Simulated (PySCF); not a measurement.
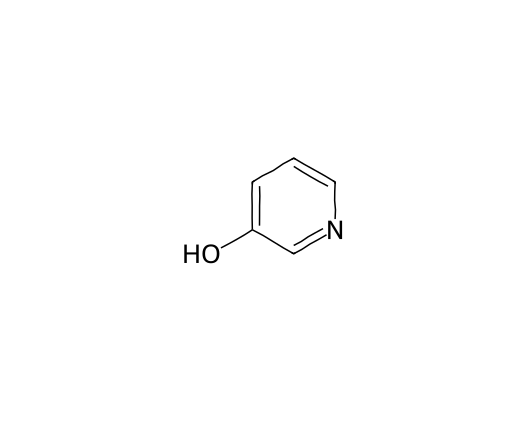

2D structure.

**Transcribe the drawing into SMILES.**

Oc1cccnc1

**What is the molecular formula?**

C5H5NO.

**An optimisation with PBE0-D3(BJ)/def2-SVP gave a structure of which point group?**

Cs.

More results for the same structure follow; atom numbers are the same in all pictures, views and colours differ. Computed geometry: PBE0-D3(BJ)/def2-SVP optimisation. No frequency run is at hand to confirm it as a minimum.

## Dipole moment

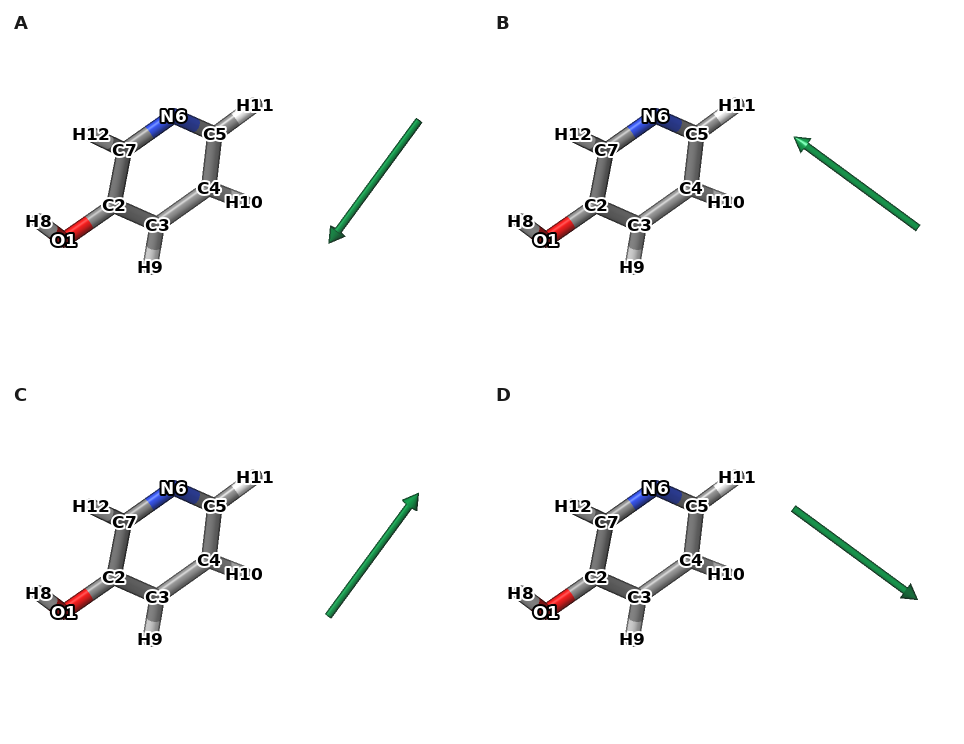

The same molecule four times, each with an arrow. No frequency run is at hand to confirm it as a minimum. Properties computed with PBE0/pcSseg-1, gas phase (PySCF 2.14.0).

**Which arrow points along the dipole moment, from the negative to the positive end?**

A. The dipole moment is 1.36 D; it points from the side of H11 to the side of O1, H8 (the outermost atoms at the two ends).

## Charges

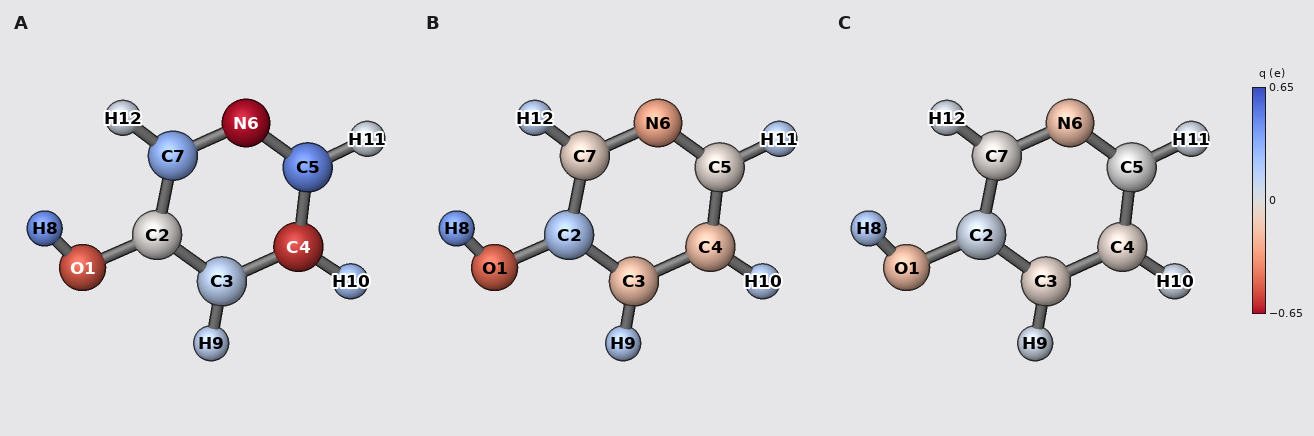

Atomic charges of one calculation by 3 schemes, on one colour scale. No frequency run is at hand to confirm it as a minimum. Computed with PBE0/pcSseg-1 (PySCF 2.14.0).

**The schemes are ESP-fitted, Hirshfeld, IAO. Which panel shows which?**

A ESP-fitted, B IAO, C Hirshfeld.

List the charges (e), one line for each set of equivalent atoms.

```csv
atom,ESP-fitted,IAO,Hirshfeld
O1,−0.50,−0.46,−0.18
C2,−0.01,0.19,0.07
C3,0.13,−0.16,−0.05
C4,−0.58,−0.17,−0.05
C5,0.45,−0.04,0.00
N6,−0.64,−0.26,−0.16
C7,0.29,−0.08,−0.02
H8,0.41,0.37,0.18
H9,0.13,0.17,0.06
H10,0.22,0.16,0.06
H11,0.04,0.15,0.05
H12,0.05,0.14,0.04
```

## Quadrupole coupling

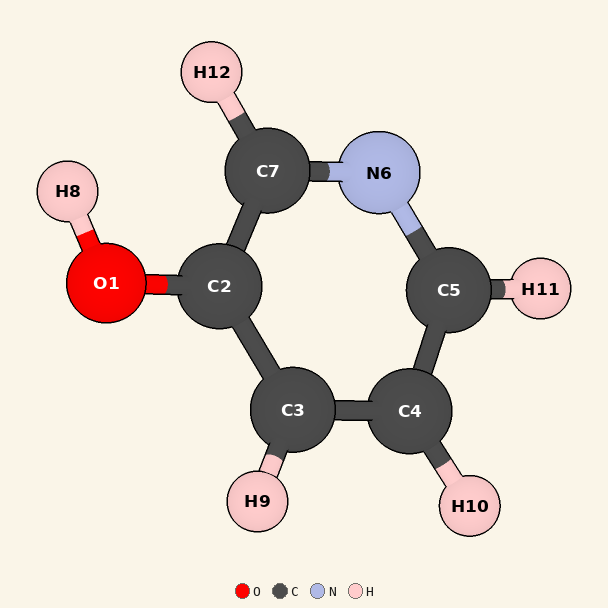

No frequency run is at hand to confirm it as a minimum. Electric field gradients from the ground-state density, B3LYP/pcJ-1 (PySCF 2.14.0), non-relativistic apart from any core potentials.

Give the largest field-gradient component, the quadrupole coupling constant and the asymmetry for 17O at O1 (Q = −25.6 mb), 14N at N6 (Q = 20.44 mb), 2H at H8 (Q = 2.86 mb), 2H at H9 (Q = 2.86 mb).

| atom | V_zz (a.u.) | e²qQ/h (MHz) | η |
| --- | --- | --- | --- |
| O1 | 1.740 | −10.46 | 0.86 |
| N6 | −1.165 | −5.59 | 0.37 |
| H8 | 0.442 | 0.297 | 0.14 |
| H9 | 0.294 | 0.197 | 0.07 |

## Ring current

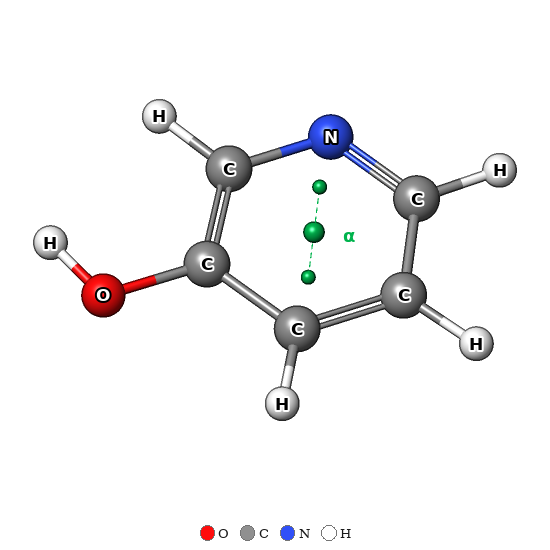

The small points mark where nucleus-independent chemical shifts (NICS) were computed: at the centre of each lettered ring and 1 Å above and below it. No frequency run is at hand to confirm it as a minimum. Method: GIAO PBE0/pcSseg-1 NMR shielding, non-relativistic, gas phase (PySCF 2.14.0).

Give NICS(0), NICS(1) and the out-of-plane component NICS(1)zz for each ring (means of the two sides).

| ring | members | NICS(0) | NICS(1) | NICS(1)zz |
| --- | --- | --- | --- | --- |
| α | C5N | −8.4 | −11.0 | −27.3 |

Values in ppm.

**What do the values say about the ring currents?**

Ring α: diatropic, as in an aromatic ring. NICS is one index among several.

Wall-clock times with 12 atoms in the input: PBE0/pcSseg-1 NMR shielding, 14 s; B3LYP/pcJ-1 indirect spin-spin coupling, 22 s; PBE0-D3(BJ)/def2-SVP geometry optimisation, 34 s. They ran on one thread (processor not recorded). This isn't a like-for-like benchmark.
